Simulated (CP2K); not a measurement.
# C2H5O− (SMILES [CH2-]OC), step by step

We compute a structure relaxation (GFN0-xTB), then a short trajectory (GFN0-xTB) of C2H5O−. 

The results are computed with CP2K 2026.2.

1 further run of the same task is left out (it didn't finish).

### Step 1. The structure to begin with

The species is C2H5O− (8 atoms), meant as a singlet with charge -1. As SMILES, `[CH2-]OC`. The coordinates come from a GFN2-xTB relaxation. This is one conformer, not always the lowest. The run starts from this shape.

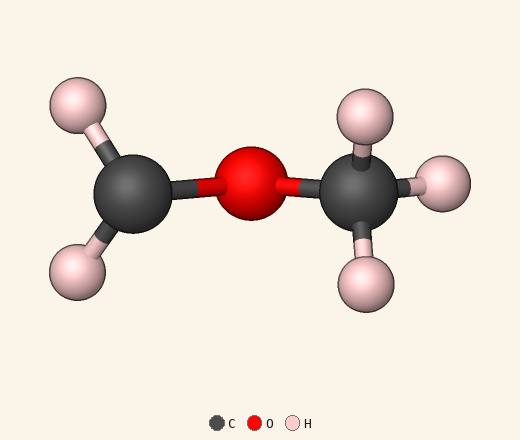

Viewed from a chosen angle; carbon dark grey, oxygen red, hydrogen pink.

### Step 2. A geometry optimisation at GFN0-xTB (run 1)

mol.inp

```
&GLOBAL
  PROJECT mol
  RUN_TYPE GEO_OPT
  PRINT_LEVEL LOW
&END
&FORCE_EVAL
  METHOD Quickstep
  &DFT
    CHARGE -1
    ! Quickstep
    &QS
      METHOD XTB
      EPS_DEFAULT 1.0E-10
      &XTB
        GFN_TYPE 0
        CHECK_ATOMIC_CHARGES F
      &END
    &END
    &POISSON
      PERIODIC NONE
      POISSON_SOLVER ANALYTIC
    &END
    &SCF
      SCF_GUESS ATOMIC
      EPS_SCF 1.0E-07
      MAX_SCF 150
      ADDED_MOS 2
      &DIAGONALIZATION
        ALGORITHM STANDARD
      &END
      &MIXING
        METHOD DIRECT_P_MIXING
        ALPHA 0.4
      &END
    &END
    &PRINT
      &MOMENTS
        PERIODIC F
        REFERENCE COM
        MAX_MOMENT 1
      &END
      &MULLIKEN OFF
      &END
      &HIRSHFELD OFF
      &END
    &END
  &END
  &SUBSYS
    ! box in angstrom
    &CELL
      ABC 11.4 11 10.4
      PERIODIC NONE
    &END
    &COORD
      C     -1.059290     0.709970    -0.412560
      O      0.250020    -0.051170    -0.658390
      C      0.738580    -0.533880     0.525560
      H     -1.761400     0.212530    -1.154410
      H     -0.846530     1.708590    -0.911070
      H      0.949500     0.267150     1.262520
      H      1.684770    -1.069560     0.327350
      H      0.044350    -1.243620     1.021010
    &END
    &TOPOLOGY
      &CENTER_COORDINATES
      &END
    &END
  &END
&END
&MOTION
  &GEO_OPT
    OPTIMIZER BFGS
    MAX_ITER 100
    MAX_FORCE 4.5E-04
    RMS_FORCE 3.0E-04
  &END
  &PRINT
    &TRAJECTORY
      &EACH
        GEO_OPT 1
      &END
    &END
    &FORCES ON
      &EACH
        GEO_OPT 1
      &END
    &END
    &RESTART OFF
    &END
    &RESTART_HISTORY OFF
    &END
  &END
&END
```

Run with:

```bash
OMP_NUM_THREADS=1 cp2k.psmp -i mol.inp > mol.out 2>&1
```

The log of the run:

```text
CP2K| version string:                                       CP2K version 2026.2
[...]
 GLOBAL| Method name                                                        CP2K
[...]
 GLOBAL| Run type                                                        GEO_OPT
[...]
                             - Atoms:                                          8
[...]
                             - Spherical basis functions:                     22
[...]
 Number of electrons:                                                         20
[...]
 ENERGY| Total FORCE_EVAL ( QS ) energy [hartree]            -11.621053402490434
[...]
 OPT| Step number                                                              0
[...]
 OPT| Total energy [hartree]                                      -11.6210534025
[...]
 OPT| Step number                                                              4
[...]
 OPT| Total energy [hartree]                                      -11.6258000582
[...]
 OPT| Step number                                                              5
[...]
 OPT| Total energy [hartree]                                      -11.6258025411
[...]
 ***                    GEOMETRY OPTIMIZATION COMPLETED                      ***
[...]
 TB_DIPOLE| Moment [Debye]          4.24758211      -2.93092379       2.15977359
 TB_DIPOLE| Derivative [a.u.]       0.00000000       0.00000000       0.00000000
 ENERGY| Total FORCE_EVAL ( QS ) energy [hartree]            -11.625802541065021
[...]
```

Run time: 0.46 s. Hardware: 1 thread of Arm Neoverse N1, shared host; peak memory 0.14 GiB.

Steps, from the record of the run:

```
step  energy from the first frame kept (eV)  largest force (eV/Å)
   1                                 0.0000                1.4497
   2                                -0.0311                0.4039
   3                                -0.0351                0.1059
   4                                -0.0354                0.0554
   5                                -0.0355                0.0085
   6                                -0.0355                0.0085
```

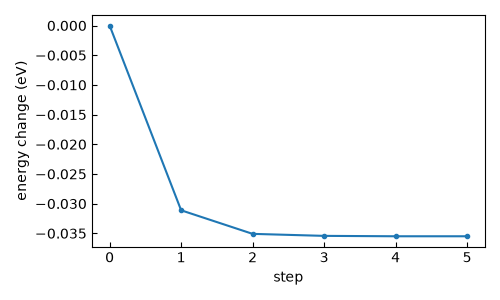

Energy along the run.

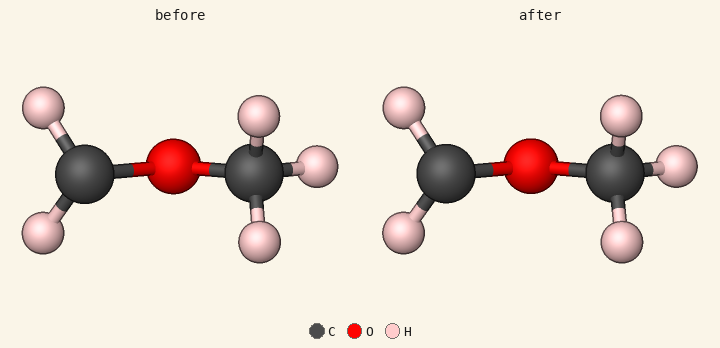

Before and after, at one scale.

After the run. Bond lengths: C1–O2 1.462 Å, O2–C3 1.422 Å, C1–H4 1.118 Å, C1–H5 1.118 Å, C3–H6 1.105 Å, C3–H7 1.101 Å, C3–H8 1.105 Å. Angles: C1–O2–C3 110.6°, O2–C1–H4 105.0°, O2–C1–H5 105.0°, O2–C3–H6 113.4°, O2–C3–H7 107.3°, O2–C3–H8 113.4°, H4–C1–H5 104.6°, H6–C3–H7 107.4°, H6–C3–H8 107.5°, H7–C3–H8 107.4°.

### Step 3. Molecular dynamics at GFN0-xTB (LANGEVIN dynamics) (run 2)

run.inp

```
&GLOBAL
 PROJECT_NAME run
 RUN_TYPE MD
 PRINT_LEVEL LOW
 SEED 2020
&END GLOBAL

&MOTION
 &MD
  ENSEMBLE LANGEVIN
  STEPS 30
  TIMESTEP 0.5
  TEMPERATURE 500
  &LANGEVIN
   GAMMA 0.01
  &END LANGEVIN
 &END MD
 &PRINT
  &TRAJECTORY
   &EACH
    MD 1
   &END EACH
  &END TRAJECTORY
  &FORCES ON
   &EACH
    MD 1
   &END EACH
  &END FORCES
  &RESTART OFF
  &END RESTART
  &RESTART_HISTORY OFF
  &END RESTART_HISTORY
 &END PRINT
&END MOTION

&FORCE_EVAL
 METHOD QUICKSTEP
 &DFT
  CHARGE -1
  &QS
   METHOD XTB
   EPS_DEFAULT 1.0E-10
   &XTB
    GFN_TYPE 0
    CHECK_ATOMIC_CHARGES F
   &END XTB
  &END QS
  &POISSON
   PERIODIC NONE
   POISSON_SOLVER ANALYTIC
  &END POISSON
  &SCF
   SCF_GUESS ATOMIC
   EPS_SCF 1.0E-07
   MAX_SCF 150
   ADDED_MOS 2
   &DIAGONALIZATION
    ALGORITHM STANDARD
   &END DIAGONALIZATION
   &MIXING
    METHOD DIRECT_P_MIXING
    ALPHA 0.4
   &END MIXING
  &END SCF
  &PRINT
   &MOMENTS
    PERIODIC F
    REFERENCE COM
    MAX_MOMENT 1
   &END MOMENTS
   &MULLIKEN OFF
   &END MULLIKEN
   &HIRSHFELD OFF
   &END HIRSHFELD
  &END PRINT
 &END DFT
 &SUBSYS
  &CELL
   ABC 11.4 11 10.4
   PERIODIC NONE
  &END CELL
  &COORD
   C      4.711893     5.964881     4.685622
   O      5.960206     5.237832     4.464020
   C      6.470120     4.734311     5.692741
   H      3.971088     5.482044     4.000929
   H      4.885332     6.977869     4.244351
   H      6.703389     5.525411     6.428259
   H      7.410027     4.206418     5.466591
   H      5.794475     4.011371     6.184974
  &END COORD
  &TOPOLOGY
   &CENTER_COORDINATES
   &END CENTER_COORDINATES
  &END TOPOLOGY
 &END SUBSYS
&END FORCE_EVAL
```

Run with:

```bash
OMP_NUM_THREADS=1 cp2k.psmp run.inp > run.out
```

The log of the run:

```text
CP2K| version string:                                       CP2K version 2026.2
[...]
 GLOBAL| Method name                                                        CP2K
[...]
 GLOBAL| Run type                                                             MD
[...]
                             - Atoms:                                          8
[...]
                             - Spherical basis functions:                     22
[...]
 Number of electrons:                                                         20
[...]
 ENERGY| Total FORCE_EVAL ( QS ) energy [hartree]            -11.625802540896890
[...]
 MD| Step number                                                               1
[...]
 TB_DIPOLE| Moment [Debye]          3.99008165      -3.09695030       1.96996802
 TB_DIPOLE| Derivative [a.u.]      -0.00022883      -0.00007304      -0.00006712
 EEQ| Molecular solver time[s]                                             0.000
[...]
 ENERGY| Total FORCE_EVAL ( QS ) energy [hartree]            -11.618841135094423
[...]
 MD| Temperature [K]                             495.527952           392.591687
[...]
```

Wall time 0.81 s (1 thread of Arm Neoverse N1, shared host); peak memory 0.14 GiB.

Step by step:

| step | potential energy change (eV) | largest force (eV/Å) | temperature (K) |
| --- | --- | --- | --- |
| 0 | 0.0000 | 0.0085 | 500 |
| 2 | 0.0288 | 0.6346 | 478 |
| 4 | 0.0962 | 1.0054 | 388 |
| 6 | 0.1715 | 1.3303 | 342 |
| 8 | 0.2230 | 1.5443 | 273 |
| 10 | 0.2425 | 1.5069 | 284 |
| 12 | 0.2587 | 1.3968 | 246 |
| 14 | 0.2662 | 1.4738 | 276 |
| 16 | 0.2709 | 1.5335 | 319 |
| 18 | 0.2638 | 2.0040 | 350 |
| 20 | 0.2296 | 2.0576 | 373 |
| 22 | 0.1723 | 1.6137 | 456 |
| 24 | 0.1179 | 1.3444 | 546 |
| 26 | 0.1134 | 1.5303 | 542 |
| 28 | 0.1409 | 1.9452 | 504 |
| 30 | 0.1894 | 2.2504 | 496 |

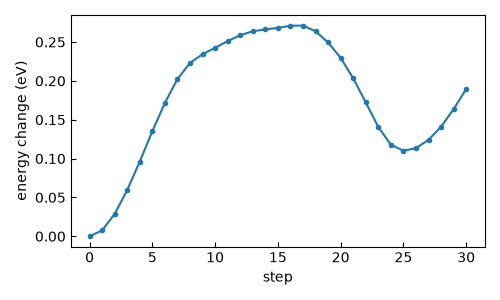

Energy along the run.

### Step 4. Results

```
                                           quantity         value
           run 1, GFN0-xTB: total energy at the end  -11.62580 Eh
                 run 1, GFN0-xTB: dispersion energy  -4.75 kJ/mol
run 2, GFN0-xTB: potential energy of the last frame  -11.61884 Eh
```

The optimisation (run 1, GFN0-xTB) took 5 steps and changed the energy by -0.129 eV. The run spans only 15 fs, so it is not equilibrated: the temperature averages 446 K over its second half, against 500 K at the start.
